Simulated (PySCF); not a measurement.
Atomic calculation, with input and output: Pt⁺

System: Pt⁺, configuration 1s2 2s2 2p6 3s2 3p6 3d10 4s2 4p6 4d10 4f14 5s2 5p6 5d8 6p1, multiplicity 4.
Method: unrestricted M06-L, def2-TZVPPD with ECP60, scalar-relativistic core potential (PySCF).

## Log (extracts)
```
damping factor = 0
level_shift factor = 0
DIIS = <class 'pyscf.scf.diis.CDIIS'>
diis_start_cycle = 1
diis_space = 10
diis_damp = 0
SCF conv_tol = 1e-09
SCF conv_tol_grad = None
number electrons alpha = 10  beta = 7
XC functionals = M06L
    Y. Zhao and D. G. Truhlar.,  J. Chem. Phys. 125, 194101 (2006)
    Y. Zhao and D. G. Truhlar.,  J. Chem. Phys. 125, 194101 (2006)
    Y. Zhao and D. G. Truhlar.,  Theor. Chem. Acc. 120, 215 (2008)
cycle= 1 E= -118.71016751497  delta_E= -0.00747  |g|= 0.0162  |ddm|= 0.27
cycle= 2 E= -118.710219133083  delta_E= -5.16e-05  |g|= 0.0126  |ddm|= 0.0236
cycle= 3 E= -118.710271229538  delta_E= -5.21e-05  |g|= 0.00106  |ddm|= 0.0112
cycle= 4 E= -118.710271816159  delta_E= -5.87e-07  |g|= 0.000225  |ddm|= 0.00115
cycle= 5 E= -118.710271840871  delta_E= -2.47e-08  |g|= 3.45e-05  |ddm|= 0.000351
cycle= 6 E= -118.71027184198  delta_E= -1.11e-09  |g|= 1.45e-06  |ddm|= 8.03e-05
cycle= 7 E= -118.710271841982  delta_E= -2.47e-12  |g|= 2.25e-07  |ddm|= 2.68e-06
converged SCF energy = -118.710271841982  <S^2> = 3.7516173  2S+1 = 4.0008086
```

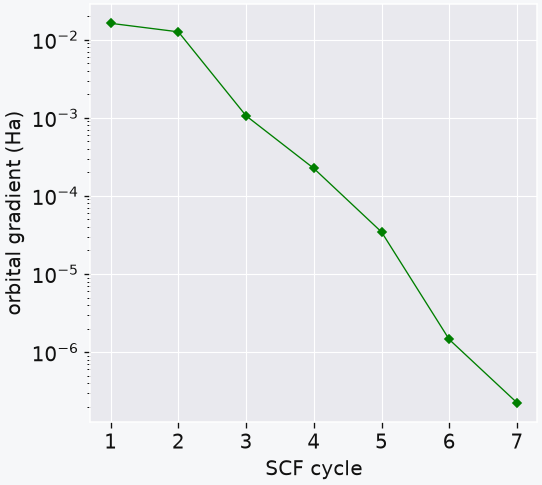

*Convergence: orbital gradient against the SCF cycle.*

The residual falls at every step. It goes from 0.016 to 2.2×10⁻⁷ in 7 steps.

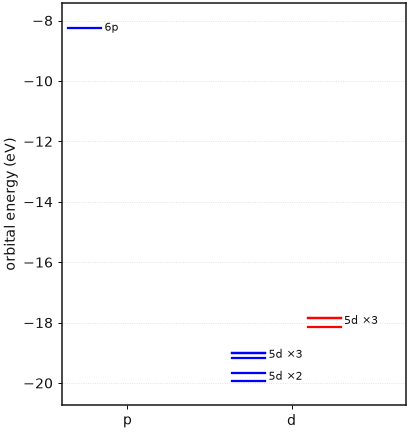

*Orbital energies of the mean field, from the top down to −19.9 eV, by angular momentum, α spin at the left of each column and β at the right; ×n counts the orbitals under one label. Empty levels that the record names by l alone aren't drawn.*

The highest filled orbital is 6p α at −8.25 eV, the lowest empty one d β at −16.8 eV.

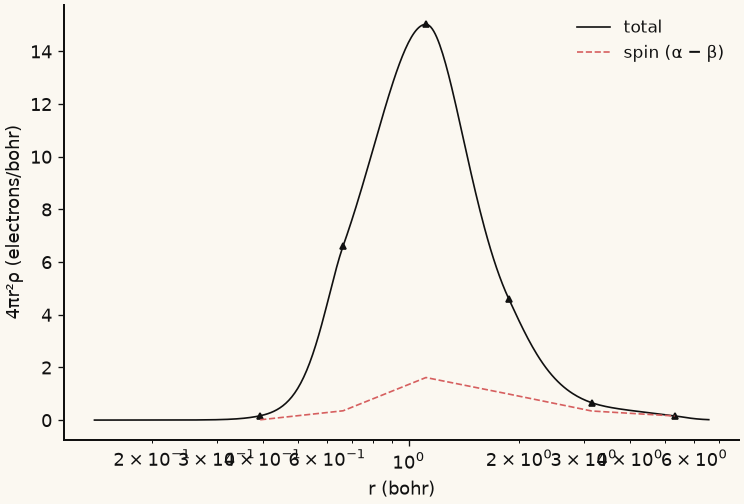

*Spherically averaged radial density 4πr²ρ of the mean field (valence electrons alone, under a core potential) and its spin part; markers are the stored points, which are sparse, and the line is a monotone interpolation between them.*

The largest stored value is 15.0 electrons/bohr at r = 1.1 bohr. Root-mean-square radii of the shells: 5s 1.03, 5p 1.19, 5d 1.70, 6p 4.11 bohr.

## Input
```python
from pyscf import gto, scf, dft, mp, cc
mol = gto.M(atom="Pt 0 0 0", charge=1, spin=3, symmetry="D2h",
            basis="def2-TZVPPD",
            ecp="def2-TZVPPD")
mf = dft.UKS(mol, xc="M06L")
mf.irrep_nelec = {'Ag': (3, 1), 'B1g': (1, 1), 'B2g': (1, 1), 'B3g': (1, 1), 'B1u': (1, 1), 'B2u': (2, 1), 'B3u': (1, 1)}
mf.kernel()
```

The script is an equivalent of what the driver set up; the driver started from orbitals of its own, so the log can be shorter than this script's would be, and it computed the properties (radii, ⟨L²⟩, response) afterwards. It held the occupations shell by shell, which the script's counts by irreducible representation don't always enforce.

## Results in brief

- outcome: converged
- total energy (valence electrons, under a core potential): −118.710272 hartree
- ⟨S²⟩: 3.752
- ⟨L²⟩: 14.02
- SCF iterations: 7
- hardware: 1 CPU thread, shared host
- CPU time: 42 s (integrals apart)

## Notes

The driver held the occupations shell by shell, and empty s levels lie below the filled 6p. This is not the ground configuration of the species. ⟨L²⟩ departs from that of the intended term, so the determinant mixes terms. Caveats: unstable response matrix: no polarizability.
